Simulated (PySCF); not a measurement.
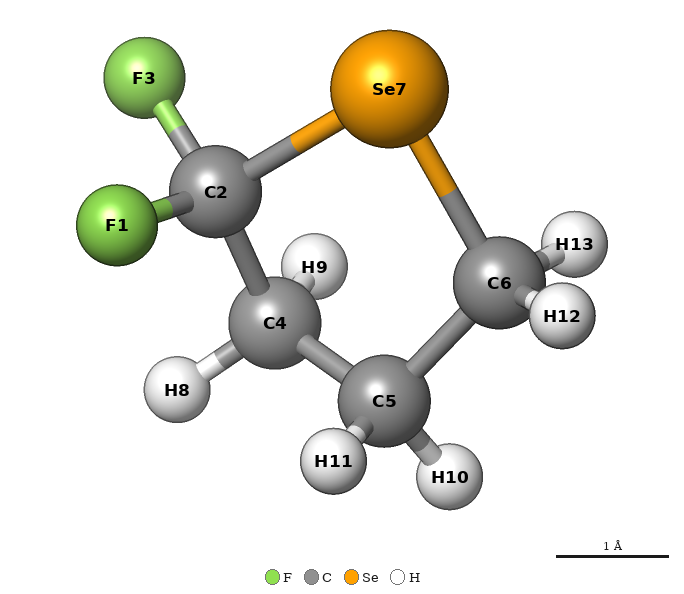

The atoms are numbered. Geometry: a frame of a GFN2-xTB molecular-dynamics simulation, not a minimum.

Estimate the angles F1–C2–C4, F1–C2–Se7, C2–C4–C5, C2–C4–H8, F3–C2–C4, F3–C2–Se7, C4–C5–C6, C5–C4–H8, C5–C6–Se7, C5–C6–H12, C6–C5–H10, C6–C5–H11.

```json
{"angle": "F1–C2–C4", "degrees": "117.2"}
{"angle": "F1–C2–Se7", "degrees": "106.3"}
{"angle": "C2–C4–C5", "degrees": "104.8"}
{"angle": "C2–C4–H8", "degrees": "105.7"}
{"angle": "F3–C2–C4", "degrees": "116.5"}
{"angle": "F3–C2–Se7", "degrees": "103.9"}
{"angle": "C4–C5–C6", "degrees": "107.8"}
{"angle": "C5–C4–H8", "degrees": "114.2"}
{"angle": "C5–C6–Se7", "degrees": "109.0"}
{"angle": "C5–C6–H12", "degrees": "114.9"}
{"angle": "C6–C5–H10", "degrees": "104.6"}
{"angle": "C6–C5–H11", "degrees": "115.6"}
```

Timing: the PBE0/pcSseg-1 NMR shielding run behind this (13 atoms in its input) took 56 s of wall time on one thread (processor not recorded).
